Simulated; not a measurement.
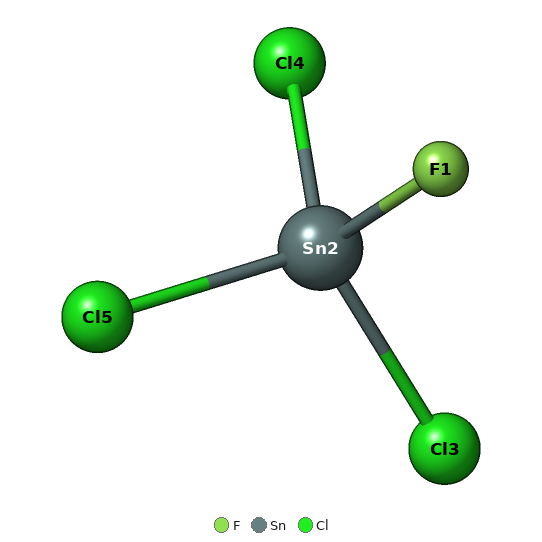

Harmonic vibrations computed with RKS PBE0-D4/def2-TZVP, core potentials on Sn at a stationary point of the same level.

### Is this a minimum or a saddle point?

A minimum: no imaginary frequency, and the lowest mode lies at 100 cm⁻¹.

### List the wavenumbers.

9 modes: 100, 100, 123, 157, 157, 378, 413, 413, 654 cm⁻¹.

The PBE0-D4/def2-TZVP vibrational analysis behind this (5 atoms in its input) took 11 s on one NVIDIA H100 GPU, with 11 threads of AMD EPYC 7R13. The host was shared, and the program was a development build.
